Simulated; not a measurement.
## Ge₂H₇Br: geometry relaxation

- system: Ge₂H₇Br
- method: RKS B3LYP-D4/def2-SVP

The input holds or restrains some coordinates. It belongs to a series of runs on one base structure; here: pulled along the bonds that form and break, towards end A. Figures and captions count atoms from 1; the log counts them from 0 in places.

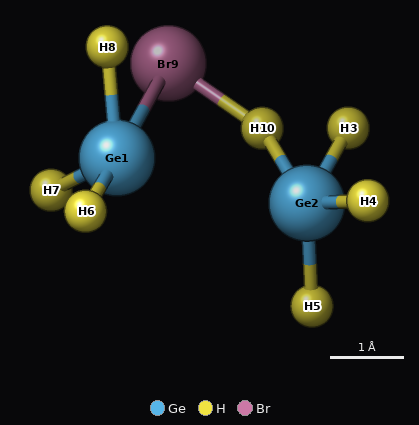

*The starting structure (ball-and-stick view, seen at a tilt; atoms are numbered from 1 in the order of the input). Sticks mark near contacts.*

Bond lengths as drawn: Br–Ge 2.70 Å, Br–H 1.67 Å and Ge–H 1.55 to 1.65 Å.

The input
```yaml
crystal:
  periodic: [false, false, false]
  atoms:
    - { symbol: Ge, position_ang: [0.0, 0.0, 0.0] }
    - { symbol: Ge, position_ang: [0.0, 0.0, 2.75] }
    - { symbol: H, position_ang: [-1.3958, -0.4318, 3.2674] }
    - { symbol: H, position_ang: [1.0719, -0.9929, 3.2674] }
    - { symbol: H, position_ang: [0.324, 1.4247, 3.2674] }
    - { symbol: H, position_ang: [1.4616, 0.0, -0.5162] }
    - { symbol: H, position_ang: [-0.73, 1.2648, -0.5162] }
    - { symbol: H, position_ang: [-0.73, -1.2648, -0.5162] }
    - { symbol: Br, position_ang: [-2.5623, 0.0, 0.8514] }
    - { symbol: H, position_ang: [-1.542, 0.0, 2.1674] }
basis:
  gaussian: { orbitals: def2-SVP }
hamiltonian:
  xc: b3lyp
  dispersion: d4
relax:
  f_tol: 0.15
  max_steps: 25
  restrain:
    - { distance: [0, 8], at: 3.6, k: 30.0 }
    - { distance: [9, 1], at: 2.75, k: 30.0 }
    - { distance: [0, 1], at: 2.4, k: 30.0 }
    - { distance: [9, 8], at: 1.55, k: 30.0 }
```

Run on 4 threads of Arm Neoverse V1, 24 GiB of memory available, shared host.

Launch command:
```bash
dft run input.yaml --threads 4 --pin off --max-ram 5120MiB --backend cpu --events-out ev --progress --plain --runs-dir out
```

Output
```
The last accepted step is kept in [file] (removed where the run ends without a failure and the disk answers)
Engine: dft, aarch64-unknown-linux-gnu
Functional definition: B3LYP
  parameter a0 = 0.2
  parameter ax = 0.72
  parameter ac = 0.81
  exchange = (1 - a0 - ax)*slater_x + ax*b88_x + a0*exact_x
  correlation = (1 - ac)*vwn_rpa_c + ac*lyp_c
1406 factors; integrals over basis functions are off by at most 3.3e-4 eV
mean field evaluation 1: about -183173.6422 eV, gradient 2.4e1 eV
mean field evaluation 2: about -183173.7588 eV, gradient 2.4e1 eV
mean field evaluation 4: about -183174.4673 eV, gradient 1.2e0 eV
mean field evaluation 8: about -183174.4779 eV, gradient 2.1e-2 eV
mean field -183174.47786611 eV, -6731.5379014590 hartree, gradient 3.1e-5 eV, S^2 0.000000; 0 other end points of the search recorded, 0 dependent functions left out
the calculation of the forces begins
reference -183174.47815326 eV, -6731.5379120115 hartree; 53, 53 occupied and 78, 78 virtual orbitals, 1406 factors
relax step   1: F+E_penalty+E_count = -183174.86510351 eV  Δ(F+E_penalty+E_count) = +0.000e0 eV  max|allowed force component| = 4.174e0 eV/Å  E_restraint = 32.38842285 eV  max|allowed force component, restraints' pulls added| = 3.656e1 eV/Å  Δτ_max = 0.0000 Å  (25 SCF iters, accepted)
  distance Ge 0 - Br 8 = 2.7000 Å
  distance H 9 - Ge 1 = 1.6484 Å
  distance Ge 0 - Ge 1 = 2.7500 Å
  distance H 9 - Br 8 = 1.6652 Å
these checks for a lower state are left out or cut short: starts, cluster_reference, orbital_swaps, neighbouring_geometries, increment
1406 factors; integrals over basis functions are off by at most 3.3e-4 eV
mean field evaluation 16: about -183175.7051 eV, gradient 6.9e-1 eV
mean field -183175.71754130 eV, -6731.5834586822 hartree, gradient 3.5e-5 eV, S^2 0.000000; 0 other end points of the search recorded, 0 dependent functions left out
the calculation of the forces begins
reference -183175.71783009 eV, -6731.5834692947 hartree; 53, 53 occupied and 78, 78 virtual orbitals, 1406 factors
relax step   2: F+E_penalty+E_count = -183176.09694705 eV  Δ(F+E_penalty+E_count) = -1.232e0 eV  max|allowed force component| = 2.318e0 eV/Å  E_restraint = 15.61383048 eV  max|allowed force component, restraints' pulls added| = 2.393e1 eV/Å  Δτ_max = 0.1948 Å  (29 SCF iters, accepted)
  distance Ge 0 - Br 8 = 2.9950 Å
  distance H 9 - Ge 1 = 1.9841 Å
  distance Ge 0 - Ge 1 = 2.6968 Å
  distance H 9 - Br 8 = 1.5622 Å
these checks for a lower state are left out or cut short: starts, cluster_reference, orbital_swaps, neighbouring_geometries, increment
1406 factors; integrals over basis functions are off by at most 3.7e-4 eV
mean field -183175.94332520 eV, -6731.5917560871 hartree, gradient 7.0e-6 eV, S^2 0.000000; 0 other end points of the search recorded, 0 dependent functions left out
the calculation of the forces begins
reference -183175.94361569 eV, -6731.5917667625 hartree; 53, 53 occupied and 78, 78 virtual orbitals, 1406 factors
relax step   3: F+E_penalty+E_count = -183176.31874027 eV  Δ(F+E_penalty+E_count) = -2.218e-1 eV  max|allowed force component| = 4.018e0 eV/Å  E_restraint = 5.76474901 eV  max|allowed force component, restraints' pulls added| = 1.288e1 eV/Å  Δτ_max = 0.1946 Å  (26 SCF iters, accepted)
  distance Ge 0 - Br 8 = 3.2341 Å
  distance H 9 - Ge 1 = 2.2941 Å
  distance Ge 0 - Ge 1 = 2.5981 Å
  distance H 9 - Br 8 = 1.4924 Å
these checks for a lower state are left out or cut short: starts, cluster_reference, orbital_swaps, neighbouring_geometries, increment
1406 factors; integrals over basis functions are off by at most 3.8e-4 eV
mean field evaluation 32: about -183176.2724 eV, gradient 2.9e-4 eV
mean field -183176.27242153 eV, -6731.6038501545 hartree, gradient 1.0e-5 eV, S^2 0.000000; 0 other end points of the search recorded, 0 dependent functions left out
the calculation of the forces begins
reference -183176.27271188 eV, -6731.6038608244 hartree; 53, 53 occupied and 78, 78 virtual orbitals, 1406 factors
relax step   4: F+E_penalty+E_count = -183176.63989995 eV  Δ(F+E_penalty+E_count) = -3.212e-1 eV  max|allowed force component| = 3.412e0 eV/Å  E_restraint = 1.05141660 eV  max|allowed force component, restraints' pulls added| = 5.726e0 eV/Å  Δτ_max = 0.1946 Å  (27 SCF iters, accepted)
  distance Ge 0 - Br 8 = 3.4543 Å
  distance H 9 - Ge 1 = 2.5566 Å
  distance Ge 0 - Ge 1 = 2.4868 Å
  distance H 9 - Br 8 = 1.4874 Å
these checks for a lower state are left out or cut short: starts, cluster_reference, orbital_swaps, neighbouring_geometries, increment
1406 factors; integrals over basis functions are off by at most 3.8e-4 eV
mean field -183177.04204078 eV, -6731.6321331402 hartree, gradient 1.4e-5 eV, S^2 0.000000; 0 other end points of the search recorded, 0 dependent functions left out
the calculation of the forces begins
reference -183177.04233540 eV, -6731.6321439671 hartree; 53, 53 occupied and 78, 78 virtual orbitals, 1406 factors
relax step   5: F+E_penalty+E_count = -183177.39183582 eV  Δ(F+E_penalty+E_count) = -7.519e-1 eV  max|allowed force component| = 1.929e0 eV/Å  E_restraint = 0.08507059 eV  max|allowed force component, restraints' pulls added| = 1.401e0 eV/Å  Δτ_max = 0.1922 Å  (26 SCF iters, accepted)
  distance Ge 0 - Br 8 = 3.5835 Å
  distance H 9 - Ge 1 = 2.7016 Å
  distance Ge 0 - Ge 1 = 2.4350 Å
  distance H 9 - Br 8 = 1.5071 Å
these checks for a lower state are left out or cut short: starts, cluster_reference, orbital_swaps, neighbouring_geometries, increment
1406 factors; integrals over basis functions are off by at most 3.9e-4 eV
mean field -183177.29192551 eV, -6731.6413162345 hartree, gradient 1.3e-5 eV, S^2 0.000000; 0 other end points of the search recorded, 0 dependent functions left out
the calculation of the forces begins
reference -183177.29222252 eV, -6731.6413271494 hartree; 53, 53 occupied and 78, 78 virtual orbitals, 1406 factors
relax step   6: F+E_penalty+E_count = -183177.64181737 eV  Δ(F+E_penalty+E_count) = -2.500e-1 eV  max|allowed force component| = 1.114e0 eV/Å  E_restraint = 0.04140829 eV  max|allowed force component, restraints' pulls added| = 7.280e-1 eV/Å  Δτ_max = 0.2000 Å  (25 SCF iters, accepted)
  distance Ge 0 - Br 8 = 3.5974 Å
  distance H 9 - Ge 1 = 2.7281 Å
  distance Ge 0 - Ge 1 = 2.4189 Å
  distance H 9 - Br 8 = 1.5062 Å
these checks for a lower state are left out or cut short: starts, cluster_reference, orbital_swaps, neighbouring_geometries, increment
1406 factors; integrals over basis functions are off by at most 3.5e-4 eV
mean field -183177.34615756 eV, -6731.6433092258 hartree, gradient 9.5e-6 eV, S^2 0.000000; 0 other end points of the search recorded, 0 dependent functions left out
the calculation of the forces begins
reference -183177.34645694 eV, -6731.6433202278 hartree; 53, 53 occupied and 78, 78 virtual orbitals, 1406 factors
relax step   7: F+E_penalty+E_count = -183177.69386817 eV  Δ(F+E_penalty+E_count) = -5.205e-2 eV  max|allowed force component| = 1.162e0 eV/Å  E_restraint = 0.03181077 eV  max|allowed force component, restraints' pulls added| = 1.514e-1 eV/Å  Δτ_max = 0.2000 Å  (26 SCF iters, accepted)
  distance Ge 0 - Br 8 = 3.6095 Å
  distance H 9 - Ge 1 = 2.7582 Å
  distance Ge 0 - Ge 1 = 2.4113 Å
  distance H 9 - Br 8 = 1.5072 Å
these checks for a lower state are left out or cut short: starts, cluster_reference, orbital_swaps, neighbouring_geometries, increment
1406 factors; integrals over basis functions are off by at most 3.5e-4 eV
mean field -183177.34889582 eV, -6731.6434098549 hartree, gradient 3.9e-5 eV, S^2 0.000000; 0 other end points of the search recorded, 0 dependent functions left out
the calculation of the forces begins
reference -183177.34919482 eV, -6731.6434208430 hartree; 53, 53 occupied and 78, 78 virtual orbitals, 1406 factors
relax step   8: F+E_penalty+E_count = -183177.69744667 eV  Δ(F+E_penalty+E_count) = -3.579e-3 eV  max|allowed force component| = 1.100e0 eV/Å  E_restraint = 0.03253842 eV  max|allowed force component, restraints' pulls added| = 5.965e-2 eV/Å  Δτ_max = 0.0417 Å  (23 SCF iters, accepted)
  distance Ge 0 - Br 8 = 3.6072 Å
  distance H 9 - Ge 1 = 2.7524 Å
  distance Ge 0 - Ge 1 = 2.4110 Å
  distance H 9 - Br 8 = 1.5054 Å
1406 factors; integrals over basis functions are off by at most 3.5e-4 eV
mean field evaluation 64: about -183176.9820 eV, gradient 2.0e1 eV
```

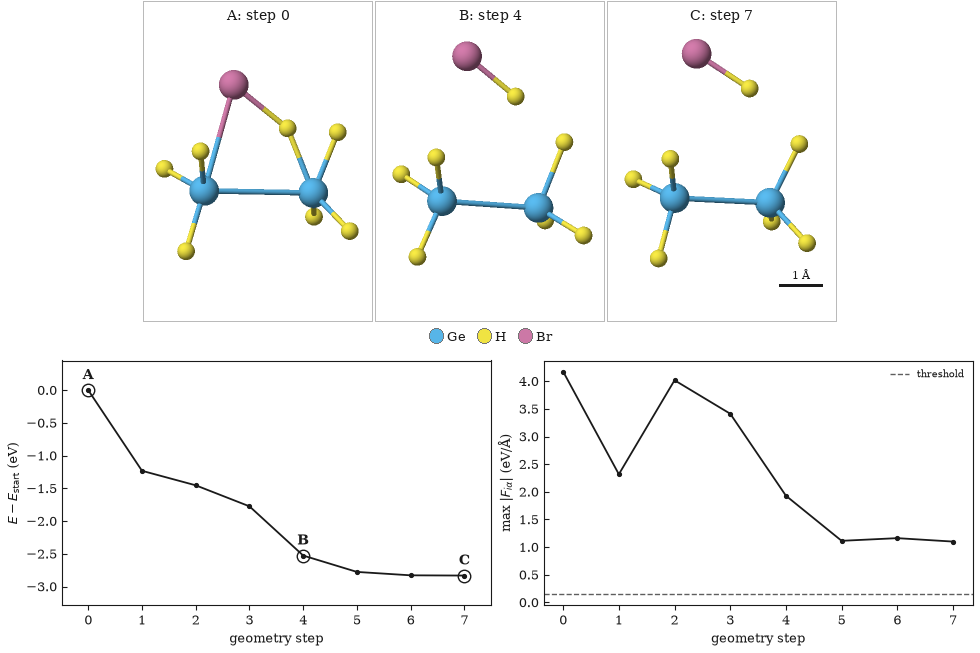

*Frames of the restrained relaxation (ball-and-stick view, seen at a tilt) above the curves, on which the letters mark them (the first geometry is step 0 here and step 1 in the log).*

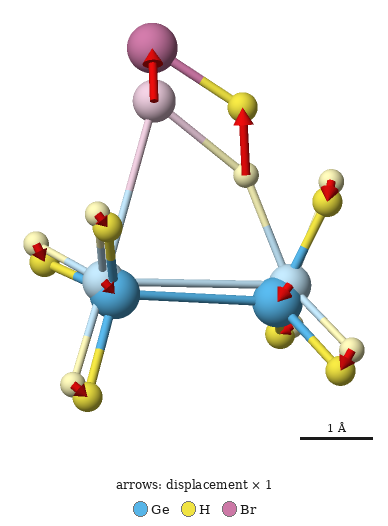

*Start (faint) and end (solid) with the displacements as red arrows, at true length (ball-and-stick view, seen at a tilt). The two geometries are laid on each other by the best rigid fit.*

Over 7 geometry steps the energy falls by 2.832 eV. Largest force component: 4.2 eV/Å at the start, 1.1 eV/Å at the end. The largest move after the best rigid fit is that of H10, 0.94 Å. By element the largest moves are H 0.94 Å, Br 0.81 Å, Ge 0.30 Å. Among the contacts that change: Ge2–H10 1.648 → 2.752 Å, Ge1–Br9 2.700 → 3.607 Å, Ge1–Ge2 2.750 → 2.411 Å, Br9–H10 1.665 → 1.505 Å. Bonds break: Ge1–Br9 (2.70 → 3.61 Å), Ge2–H10 (1.65 → 2.75 Å). Among the angles that change: H3–Ge2–H4 109.4° → 106.4°, Ge2–Ge1–H6 109.5° → 106.6°, Ge1–Ge2–H4 109.5° → 112.1°. (Atoms are counted from 1 in the order of the input.)

```
mean field -183177.34889582 eV, -6731.6434098549 hartree, gradient 3.9e-5 eV, S^2 0.000000; 1 other end points of the search recorded, 0 dependent functions left out
the calculation of the forces begins
reference -183177.34919482 eV, -6731.6434208430 hartree; 53, 53 occupied and 78, 78 virtual orbitals, 1406 factors
Total energy: -183177.69774568 eV, -6731.6562298506 hartree
Atom 0 at     0.172900    -0.009196     0.152492 Å, force     0.250230    -0.042134    -0.370349 eV/Å
Atom 1 at     0.236606     0.007771     2.562626 Å, force     0.019785     0.023454     0.338045 eV/Å
Atom 2 at    -1.100744    -0.509256     3.167164 Å, force     0.003474    -0.003803    -0.002952 eV/Å
Atom 3 at     1.348037    -0.905291     3.120439 Å, force     0.005882     0.000591    -0.009861 eV/Å
Atom 4 at     0.437779     1.435784     3.109272 Å, force     0.014164     0.000960     0.010732 eV/Å
Atom 5 at     1.643084    -0.056279    -0.327666 Å, force    -0.002244     0.002779    -0.020085 eV/Å
Atom 6 at    -0.479543     1.266033    -0.400687 Å, force    -0.008600     0.007009     0.003516 eV/Å
Atom 7 at    -0.547671    -1.261180    -0.376471 Å, force    -0.002468     0.004530     0.007281 eV/Å
Atom 8 at    -3.344119     0.204482     0.924981 Å, force     0.583606    -0.326847     1.099800 eV/Å
Atom 9 at    -2.468930    -0.172867     2.090250 Å, force    -0.863827     0.333462    -1.056128 eV/Å
Dipole moment:     0.174377    -0.040159     0.122062 e Å
```

Trajectory as extended XYZ (Å, eV, eV/Å), 8 frames, from step=1 to step=8
```
10
Properties=species:S:1:pos:R:3:forces:R:3 step=1 energy=-183174.86510
Ge    0.0000    0.0000    0.0000    0.8755  -0.0445   0.3207
Ge    0.0000    0.0000    2.7500    4.1737   0.4399  -0.9702
H    -1.3958   -0.4318    3.2674   -0.0785  -0.1022   0.5885
H     1.0719   -0.9929    3.2674   -0.2463  -0.0334   0.2426
H     0.3240    1.4247    3.2674   -0.2295  -0.1777   0.1279
H     1.4616    0.0000   -0.5162    0.3623  -0.0058   0.1256
H    -0.7300    1.2648   -0.5162    0.7053   0.0287   0.0129
H    -0.7300   -1.2648   -0.5162    0.7373  -0.0376  -0.0271
Br   -2.5623    0.0000    0.8514   -2.7770   0.2354   1.5560
H    -1.5420    0.0000    2.1674   -3.5229  -0.3027  -1.9768
10
Properties=species:S:1:pos:R:3:forces:R:3 step=2 energy=-183176.09695
Ge    0.1274   -0.0003    0.0292   -2.3176  -0.0099   0.5972
Ge    0.1582    0.0029    2.7258   -0.9164   0.5881  -1.4624
H    -1.3775   -0.4271    3.2644    1.4403   0.2750  -0.1960
H     1.0807   -1.0009    3.2737    0.9187  -0.8604   0.6886
H     0.3253    1.4264    3.2696    0.1552   0.0626   0.1326
H     1.4791    0.0000   -0.5196    1.8069  -0.0060  -0.5276
H    -0.7182    1.2582   -0.5127    1.0006  -0.6047   0.4291
H    -0.7179   -1.2583   -0.5131    1.0130   0.5897   0.4165
Br   -2.7359    0.0020    0.9076   -1.1998   0.1904   1.0329
H    -1.7238   -0.0029    2.0976   -1.9009  -0.2248  -1.1107
10
Properties=species:S:1:pos:R:3:forces:R:3 step=3 energy=-183176.31874
Ge    0.2225   -0.0002    0.0784   -4.0175   0.0081   0.2893
Ge    0.2951    0.0124    2.6755   -2.9847   0.8568  -1.1236
H    -1.3465   -0.4208    3.2551    1.9470   0.3683  -0.6075
H     1.1009   -1.0169    3.2850    1.3611  -1.2343   0.8978
H     0.3310    1.4280    3.2703    0.4007   0.0471   0.0378
H     1.5108   -0.0001   -0.5305    2.4641  -0.0056  -0.9239
H    -0.7029    1.2450   -0.5028    1.2424  -0.8634   0.7117
H    -0.7027   -1.2452   -0.5030    1.2461   0.8506   0.7148
Br   -2.8961    0.0044    0.9351   -0.8212   0.1429   0.3871
H    -1.9146   -0.0064    2.0593   -0.8380  -0.1705  -0.3835
10
Properties=species:S:1:pos:R:3:forces:R:3 step=4 energy=-183176.63990
Ge    0.2715    0.0010    0.1244   -3.4120   0.0076  -0.6583
Ge    0.3874    0.0275    2.6083   -3.1148   0.4315   0.0692
H    -1.2811   -0.4096    3.2282    1.8157   0.3730  -0.8536
H     1.1315   -1.0383    3.3016    0.9989  -0.7089   0.5241
H     0.3492    1.4267    3.2665    0.5211  -0.0554  -0.1199
H     1.5615   -0.0004   -0.5487    1.7001  -0.0028  -0.6204
H    -0.6639    1.2218   -0.4768    1.1443  -0.7498   0.7892
H    -0.6638   -1.2219   -0.4764    1.1494   0.7489   0.8084
Br   -3.0858    0.0086    0.9370   -0.2448   0.0879   0.4356
H    -2.1090   -0.0154    2.0584   -0.5581  -0.1319  -0.3744
10
Properties=species:S:1:pos:R:3:forces:R:3 step=5 energy=-183177.39184
Ge    0.2455    0.0029    0.1388   -1.2483  -0.0212  -0.8004
Ge    0.3581    0.0197    2.5711   -1.9293   0.0584   0.7967
H    -1.1655   -0.3888    3.1397    1.0769   0.2084  -0.6004
H     1.1817   -1.0322    3.2953    0.4816  -0.1212   0.0171
H     0.4147    1.4197    3.2411    0.3984  -0.1137  -0.2113
H     1.5975   -0.0009   -0.5366    0.6064   0.0042  -0.0934
H    -0.5920    1.2208   -0.4147    0.5043  -0.2560   0.4173
H    -0.5920   -1.2190   -0.4110    0.5159   0.2664   0.4306
Br   -3.2525    0.0172    0.9168    0.3834   0.0096   0.9240
H    -2.2982   -0.0395    2.0819   -0.7894  -0.0349  -0.8800
10
Properties=species:S:1:pos:R:3:forces:R:3 step=6 energy=-183177.64182
Ge    0.2059   -0.0183    0.1395   -0.4859  -0.0041  -0.3540
Ge    0.2765   -0.0158    2.5574   -0.8957  -0.0041   0.4768
H    -1.1317   -0.4991    3.1537    0.5487   0.1393  -0.2749
H     1.3127   -0.9628    3.1610    0.2253  -0.0743   0.0698
H     0.4127    1.4139    3.1220    0.1743  -0.0132  -0.0087
H     1.6453    0.0073   -0.3648    0.3033  -0.0038  -0.1601
H    -0.5676    1.2239   -0.3781    0.2424  -0.1283   0.1066
H    -0.5342   -1.2737   -0.3947    0.2255   0.1118   0.1069
Br   -3.3064    0.1061    0.9074    0.5172  -0.0327   1.1136
H    -2.4159    0.0184    2.1190   -0.8551   0.0093  -1.0759
10
Properties=species:S:1:pos:R:3:forces:R:3 step=7 energy=-183177.69387
Ge    0.1780   -0.0146    0.1568    0.2200  -0.0268  -0.4434
Ge    0.2283    0.0078    2.5675    0.1386   0.0003   0.3559
H    -1.0886   -0.5097    3.2070   -0.0530  -0.0271  -0.0508
H     1.3557   -0.8998    3.1063   -0.0099   0.0199   0.0088
H     0.4290    1.4368    3.1112    0.0288   0.0099  -0.0039
H     1.6450   -0.0638   -0.3444   -0.0487  -0.0022   0.0521
H    -0.4679    1.2686   -0.3878   -0.0126   0.0041  -0.0042
H    -0.5537   -1.2557   -0.3874    0.0116   0.0190   0.0329
Br   -3.3463    0.1979    0.9068    0.6108  -0.3285   1.1619
H    -2.4820   -0.1675    2.0863   -0.8856   0.3314  -1.1094
10
Properties=species:S:1:pos:R:3:forces:R:3 step=8 energy=-183177.69745
Ge    0.1729   -0.0092    0.1525    0.2502  -0.0421  -0.3703
Ge    0.2366    0.0078    2.5626    0.0198   0.0235   0.3380
H    -1.1007   -0.5093    3.1672    0.0035  -0.0038  -0.0030
H     1.3480   -0.9053    3.1204    0.0059   0.0006  -0.0099
H     0.4378    1.4358    3.1093    0.0142   0.0010   0.0107
H     1.6431   -0.0563   -0.3277   -0.0022   0.0028  -0.0201
H    -0.4795    1.2660   -0.4007   -0.0086   0.0070   0.0035
H    -0.5477   -1.2612   -0.3765   -0.0025   0.0045   0.0073
Br   -3.3441    0.2045    0.9250    0.5836  -0.3268   1.0998
H    -2.4689   -0.1729    2.0903   -0.8638   0.3335  -1.0561
```

Results in brief

```csv
quantity,value
outcome,converged under the restraints of the input
total energy,−183177.6977 eV
mean-field energy,−183177.3492 eV
"largest force (length of the vector) at the end, held atoms and coordinates included",1.405 eV/Å
wall time,25 s (CPU time 91 s)
peak memory,0.41 GiB
```
